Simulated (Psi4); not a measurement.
## CHO$_{2}$: field calculation

- system: CHO$_{2}$, multiplicity 2, SMILES O=[C]O
- method: MP2/Sadlej-LPol-ds, UHF, in an applied electric field (Psi4 1.11)

The geometry comes from this level: PBE0-D4/def2-TZVP (4 decimals).

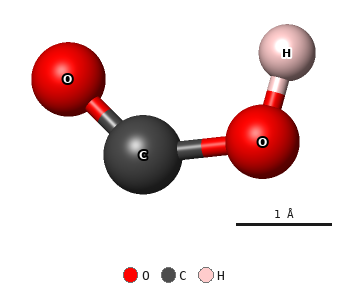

The structure as given in the input (ball-and-stick view, seen at a tilt).

### The input (job.py)
```python
import psi4
from rdkit import Chem

psi4.set_memory('1600 MB')
psi4.set_num_threads(1)
psi4.set_output_file('output.dat', False)

rd = Chem.SDMolSupplier('cho2.sdf', removeHs=False, sanitize=False)[0]
xyz = rd.GetConformer().GetPositions()
atoms = '\n'.join(f'{a.GetSymbol()} {x:.4f} {y:.4f} {z:.4f}' for a, (x, y, z) in zip(rd.GetAtoms(), xyz))
molecule = psi4.geometry('0 2\n' + atoms + '\nsymmetry c1\nno_reorient\nno_com')

psi4.set_options({
    'basis': 'Sadlej-LPol-ds',
    'reference': 'uhf',
    'scf_type': 'pk',
    'freeze_core': True,
    'mp2_type': 'df',
    'perturb_h': True,
    'perturb_with': 'dipole',
    'perturb_dipole': [-0.02, -0.0, -0.0],
})

e, wfn = psi4.energy("mp2", molecule=molecule, return_wfn=True)
print(f'mp2 energy: {e:.10f} Eh')
for k, v in sorted(psi4.core.scalar_variables().items()):
    print(f'{k:45s} {v:18.10f}')
```

### File cho2.sdf
```

     RDKit          3D

  4  3  0  0  0  0  0  0  0  0999 V2000
    0.0477    0.3264    1.3405 O   0  0  0  0  0  1  0  0  0  0  0  0
    0.4812   -0.3034    0.4434 C   0  0  0  0  0  2  0  0  0  0  0  0
    0.1349   -0.3482   -0.8253 O   0  0  0  0  0  0  0  0  0  0  0  0
   -0.6083    0.2648   -0.9788 H   0  0  0  0  0  0  0  0  0  0  0  0
  2  1  1  0
  3  2  1  0
  4  3  1  0
M  RAD  2   1   2   2   3
M  END
$$$$
```

Machine: 1 thread of AMD EPYC (Zen 5), 24 GiB of memory available, shared host.

Launch command:
```bash
python job.py
```

### Log
```
Psi4 1.11 release

   => Loading Basis Set <=

    Name: SADLEJ-LPOL-DS
    Role: ORBITAL
    Keyword: BASIS

         ---------------------------------------------------------
                                   SCF
                              UHF Reference
                        1 Threads,   1525 MiB Core
         ---------------------------------------------------------

  ==> Geometry <==

    Molecular point group: c1
    Full point group: C1

    Geometry (in Angstrom), charge = 0, multiplicity = 2:

       Center              X                  Y                   Z               Mass
    ------------   -----------------  -----------------  -----------------  -----------------
         O            0.047700000000     0.326400000000     1.340500000000    15.994914619570
         C            0.481200000000    -0.303400000000     0.443400000000    12.000000000000
         O            0.134900000000    -0.348200000000    -0.825300000000    15.994914619570
         H           -0.608300000000     0.264800000000    -0.978800000000     1.007825032230

  Running in c1 symmetry.

  Rotational constants: A =      2.86279  B =      0.37156  C =      0.32887 [cm^-1]
  Rotational constants: A =  85824.38213  B =  11138.98247  C =   9859.36698 [MHz]
  Nuclear repulsion =   63.414712331783733

  Charge       = 0
  Multiplicity = 2
  Electrons    = 23
  Nalpha       = 12
  Nbeta        = 11

  ==> Algorithm <==

  SCF Algorithm Type is PK.
  DIIS enabled.
  MOM disabled.
  Fractional occupation disabled.
  Guess Type is SAD.
  Energy threshold   = 1.00e-08
  Density threshold  = 1.00e-08
  Integral threshold = 1.00e-12

  ==> Primary Basis <==

  Basis Set: SADLEJ-LPOL-DS
    Blend: SADLEJ-LPOL-DS
    Number of shells: 49
    Number of basis functions: 121
    Number of Cartesian functions: 130
    Spherical Harmonics?: true
    Max angular momentum: 2

  ==> Integral Setup <==

  Using in-core PK algorithm.
   Calculation information:
      Number of atoms:                   4
      Number of AO shells:              49
      Number of primitives:            182
      Number of atomic orbitals:       130
      Number of basis functions:       121

      Integral cutoff                 1.00e-12
      Number of threads:                 1

  Performing in-core PK
  Using 54486542 doubles for integral storage.
  We computed 745147 shell quartets total.
  Whereas there are 750925 unique shell quartets.

  ==> DiskJK: Disk-Based J/K Matrices <==

    J tasked:                  Yes
    K tasked:                  Yes
    wK tasked:                  No
    Memory [MiB]:             1144
    Schwarz Cutoff:          1E-12

  Perturbing V by -0.020000 mu(x).
  Minimum eigenvalue in the overlap matrix is 2.3835683834E-05.
  Reciprocal condition number of the overlap matrix is 2.3387389603E-06.
    Using symmetric orthogonalization.

  ==> Pre-Iterations <==

  SCF Guess: Superposition of Atomic Densities via on-the-fly atomic UHF (no occupation information).

   -------------------------
    Irrep   Nso     Nmo
   -------------------------
     A        121     121
   -------------------------
    Total     121     121
   -------------------------

  ==> Iterations <==

                        Total Energy        Delta E     RMS |[F,P]|

   @UHF iter SAD:  -187.36117184176268   -1.87361e+02   0.00000e+00
   @UHF iter   1:  -188.10515149339207   -7.43980e-01   4.30438e-03 DIIS/ADIIS
   @UHF iter   2:  -188.16455999195520   -5.94085e-02   3.10923e-03 DIIS/ADIIS
   @UHF iter   3:  -188.21029197639240   -4.57320e-02   4.25934e-04 DIIS/ADIIS
   @UHF iter   4:  -188.21206232442327   -1.77035e-03   2.17096e-04 DIIS/ADIIS
   @UHF iter   5:  -188.21250421194026   -4.41888e-04   6.32748e-05 DIIS
   @UHF iter   6:  -188.21261074340606   -1.06531e-04   3.22194e-05 DIIS
   @UHF iter   7:  -188.21264860876701   -3.78654e-05   2.13881e-05 DIIS
   @UHF iter   8:  -188.21267474578889   -2.61370e-05   1.35088e-05 DIIS
   @UHF iter   9:  -188.21268801988867   -1.32741e-05   7.20208e-06 DIIS
   @UHF iter  10:  -188.21269185468111   -3.83479e-06   3.13603e-06 DIIS
   @UHF iter  11:  -188.21269238623958   -5.31558e-07   1.38387e-06 DIIS
   @UHF iter  12:  -188.21269248127942   -9.50398e-08   6.56761e-07 DIIS
   @UHF iter  13:  -188.21269250572945   -2.44500e-08   2.88620e-07 DIIS
   @UHF iter  14:  -188.21269251076302   -5.03357e-09   1.02644e-07 DIIS
   @UHF iter  15:  -188.21269251128678   -5.23755e-10   4.38943e-08 DIIS
   @UHF iter  16:  -188.21269251135914   -7.23617e-11   2.30756e-08 DIIS
   @UHF iter  17:  -188.21269251137323   -1.40972e-11   1.17379e-08 DIIS
   @UHF iter  18:  -188.21269251137875   -5.51381e-12   5.76079e-09 DIIS
  Energy and wave function converged.

  ==> Post-Iterations <==

   @Spin Contamination Metric:   1.281684281E-02
   @S^2 Expected:                7.500000000E-01
   @S^2 Observed:                7.628168428E-01
   @S   Expected:                5.000000000E-01
   @S   Observed:                5.000000000E-01

    Orbital Energies [Eh]
    ---------------------

    Alpha Occupied:

       1A    -20.652757     2A    -20.592073     3A    -11.406858
       4A     -1.509820     5A     -1.416931     6A     -0.895235
       7A     -0.740528     8A     -0.713828     9A     -0.663054
      10A     -0.586404    11A     -0.517743    12A     -0.416471

    Alpha Virtual:

      13A     -0.060727    14A      0.017256    15A      0.039539
      16A      0.058893    17A      0.103013    18A      0.112525
      19A      0.115089    20A      0.145971    21A      0.158789
      22A      0.162162    23A      0.181569    24A      0.193284
      25A      0.205625    26A      0.212777    27A      0.225224
      28A      0.243208    29A      0.250035    30A      0.292694
      31A      0.298833    32A      0.311470    33A      0.320346
      34A      0.338107    35A      0.359416    36A      0.374266
      37A      0.390349    38A      0.397369    39A      0.442395
      40A      0.469202    41A      0.495095    42A      0.503179
      43A      0.516374    44A      0.524320    45A      0.560272
      46A      0.573506    47A      0.577653    48A      0.608134
      49A      0.614068    50A      0.660859    51A      0.668366
      52A      0.686790    53A      0.712384    54A      0.729707
      55A      0.744664    56A      0.759704    57A      0.786937
      58A      0.828088    59A      0.844422    60A      0.852706
      61A      0.878857    62A      0.885621    63A      0.924353
      64A      0.963310    65A      1.006970    66A      1.117987
      67A      1.126032    68A      1.181751    69A      1.267425
      70A      1.403047    71A      1.438395    72A      1.465086
      73A      1.494209    74A      1.510613    75A      1.583531
      76A      1.634063    77A      1.671510    78A      1.712487
      79A      1.720203    80A      1.779111    81A      1.830194
      82A      1.954471    83A      1.962299    84A      2.010780
      85A      2.208532    86A      2.314706    87A      2.319734
      88A      2.386739    89A      2.514290    90A      2.519504
      91A      2.568984    92A      2.713748    93A      2.812318
      94A      2.866702    95A      2.890670    96A      3.088239
      97A      3.169144    98A      3.316036    99A      3.701937
     100A      3.828373   101A      4.255378   102A      4.357167
     103A      4.404878   104A      4.659502   105A      4.855185
     106A      4.955748   107A      5.000890   108A      5.066854
     109A      5.138174   110A      5.315470   111A      5.336803
     112A      5.540085   113A      5.741900   114A      5.864471
     115A      5.910985   116A      6.047099   117A      6.440410
     118A      6.737647   119A     22.636480   120A     43.594846
     121A     43.717369

    Beta Occupied:

       1A    -20.647617     2A    -20.585363     3A    -11.379498
       4A     -1.486225     5A     -1.397699     6A     -0.847401
       7A     -0.726775     8A     -0.663031     9A     -0.651682
      10A     -0.526604    11A     -0.517207

    Beta Virtual:

      12A     -0.061798    13A      0.015868    14A      0.037038
      15A      0.049415    16A      0.095015    17A      0.106637
      18A      0.114774    19A      0.135240    20A      0.148749
      21A      0.162522    22A      0.180722    23A      0.188873
      24A      0.205738    25A      0.210834    26A      0.215184
      27A      0.229664    28A      0.245841    29A      0.262732
      30A      0.301718    31A      0.305031    32A      0.318239
      33A      0.332412    34A      0.341620    35A      0.365828
      36A      0.378398    37A      0.397645    38A      0.401489
      39A      0.446573    40A      0.471289    41A      0.498624
      42A      0.508972    43A      0.524723    44A      0.527007
      45A      0.562373    46A      0.575056    47A      0.579626
      48A      0.617733    49A      0.631522    50A      0.662372
      51A      0.670853    52A      0.709204    53A      0.716297
      54A      0.734126    55A      0.753953    56A      0.779871
      57A      0.790552    58A      0.840470    59A      0.854103
      60A      0.868078    61A      0.898016    62A      0.905271
      63A      0.929787    64A      0.979093    65A      1.021084
      66A      1.133251    67A      1.140982    68A      1.201124
      69A      1.279092    70A      1.407128    71A      1.458470
      72A      1.473734    73A      1.506917    74A      1.517461
      75A      1.589286    76A      1.644220    77A      1.671619
      78A      1.720016    79A      1.727214    80A      1.787054
      81A      1.849863    82A      1.958947    83A      1.970914
      84A      2.011913    85A      2.225847    86A      2.325419
      87A      2.333591    88A      2.419126    89A      2.540687
      90A      2.544105    91A      2.591471    92A      2.727320
      93A      2.848992    94A      2.879548    95A      2.905096
      96A      3.111373    97A      3.206866    98A      3.332085
      99A      3.719660   100A      3.855073   101A      4.265949
     102A      4.365057   103A      4.417404   104A      4.673315
     105A      4.859185   106A      4.960873   107A      5.008675
     108A      5.068121   109A      5.152056   110A      5.325922
     111A      5.343185   112A      5.547779   113A      5.743964
     114A      5.861727   115A      5.929319   116A      6.050808
     117A      6.450739   118A      6.746155   119A     22.659016
     120A     43.599203   121A     43.721814

    Final Occupation by Irrep:
              A
    DOCC [    11 ]
    SOCC [     1 ]
    NA   [    12 ]
    NB   [    11 ]

  @UHF Final Energy:  -188.21269251137875

   => Energetics <=

    Nuclear Repulsion Energy =             63.4147123317837327
    One-Electron Energy =                -383.7140034253663998
    Two-Electron Energy =                 132.0865985822039192
    Total Energy =                       -188.2126925113787479

  UHF NO Occupations:
  HONO-2 :   10  A 1.9974387
  HONO-1 :   11  A 1.9969433
  HONO-0 :   12  A 1.0000000
  LUNO+0 :   13  A 0.0030567
  LUNO+1 :   14  A 0.0025613
  LUNO+2 :   15  A 0.0005540
  LUNO+3 :   16  A 0.0001004

Computation Completed

Properties will be evaluated at   0.000000,   0.000000,   0.000000 [a0]

Properties computed using the SCF density matrix

 Multipole Moments:

 ------------------------------------------------------------------------------------
     Multipole            Electronic (a.u.)      Nuclear  (a.u.)        Total (a.u.)
 ------------------------------------------------------------------------------------

 L = 1.  Multiply by 2.5417464519 to convert [e a0] to [Debye]
 Dipole X            :         -7.0266464            7.0670088            0.0403623
 Dipole Y            :          3.2864712           -3.2692262            0.0172450
 Dipole Z            :        -11.7146913           10.9664587           -0.7482326
 Magnitude           :                                                    0.7495189

 ------------------------------------------------------------------------------------

	total time  =         26 seconds =       0.43 minutes

  //>>>>>>>>>>>>>>>>>>>>>>>>>>>>>>>>>>>//
  //               DFMP2               //
  //<<<<<<<<<<<<<<<<<<<<<<<<<<<<<<<<<<<//

   => Loading Basis Set <=

    Name: (SADLEJ-LPOL-DS AUX)
    Role: RIFIT
    Keyword: DF_BASIS_MP2

	 --------------------------------------------------------
	                          DF-MP2
	      2nd-Order Density-Fitted Moller-Plesset Theory
	              UMP2 Wavefunction,   1 Threads

	 --------------------------------------------------------

	 --------------------------------------------------------
	                 NBF =   121, NAUX =   479
	 --------------------------------------------------------
	   CLASS    FOCC     OCC    AOCC    AVIR     VIR    FVIR
	   ALPHA       3      12       9     109     109       0
	    BETA       3      11       8     110     110       0
	 --------------------------------------------------------

	-----------------------------------------------------------
	 ==================> DF-MP2 Energies <====================
	-----------------------------------------------------------
	 Reference Energy          =    -188.2126925113787479 [Eh]
	 Singles Energy            =      -0.0000000000000000 [Eh]
	 Same-Spin Energy          =      -0.1524227580469900 [Eh]
	 Opposite-Spin Energy      =      -0.4024823710526472 [Eh]
	 Correlation Energy        =      -0.5549051290996372 [Eh]
	 Total Energy              =    -188.7675976404783853 [Eh]
	-----------------------------------------------------------
	 ================> DF-SCS-MP2 Energies <==================
	-----------------------------------------------------------
	 SCS Same-Spin Scale       =       0.3333333333333333 [-]
	 SCS Opposite-Spin Scale   =       1.2000000000000000 [-]
	 SCS Same-Spin Energy      =      -0.0508075860156633 [Eh]
	 SCS Opposite-Spin Energy  =      -0.4829788452631766 [Eh]
	 SCS Correlation Energy    =      -0.5337864312788398 [Eh]
	 SCS Total Energy          =    -188.7464789426575749 [Eh]
	-----------------------------------------------------------

	total time  =          1 seconds =       0.02 minutes
```

### Standard output
```
mp2 energy: -188.7675976405 Eh
CURRENT CORRELATION ENERGY                         -0.5549051291
CURRENT ENERGY                                   -188.7675976405
CURRENT REFERENCE ENERGY                         -188.2126925114
CUSTOM SCS-MP2 CORRELATION ENERGY                  -0.5337864313
CUSTOM SCS-MP2 TOTAL ENERGY                      -188.7464789427
DD SOLVATION ENERGY                                 0.0000000000
HF KINETIC ENERGY                                 188.0452379824
HF POTENTIAL ENERGY                              -376.2579304938
HF TOTAL ENERGY                                  -188.2126925114
HF VIRIAL RATIO                                     2.0008905013
MP2 CORRELATION ENERGY                             -0.5549051291
MP2 DOUBLES ENERGY                                 -0.5549051291
MP2 OPPOSITE-SPIN CORRELATION ENERGY               -0.4024823711
MP2 SAME-SPIN CORRELATION ENERGY                   -0.1524227580
MP2 SINGLES ENERGY                                 -0.0000000000
MP2 TOTAL ENERGY                                 -188.7675976405
NUCLEAR REPULSION ENERGY                           63.4147123318
ONE-ELECTRON ENERGY                              -383.7140034254
PCM POLARIZATION ENERGY                             0.0000000000
PE ENERGY                                           0.0000000000
SCF ITERATION ENERGY                             -188.2126925114
SCF ITERATIONS                                     18.0000000000
SCF TOTAL ENERGY                                 -188.2126925114
SCS-MP2 CORRELATION ENERGY                         -0.5337864313
SCS-MP2 TOTAL ENERGY                             -188.7464789427
TWO-ELECTRON ENERGY                               132.0865985822
```

### Key numbers

| quantity | value |
| --- | --- |
| outcome | converged |
| total energy | −188.767598 hartree |
| SCF energy | −188.212693 hartree |
| MP2 energy | −188.767598 hartree |
| correlation energy | −0.554905 hartree |
| basis functions | 121 |
| ⟨S²⟩ | 0.763 |
| wall time | 28 s |
| peak memory | 0.69 GiB |
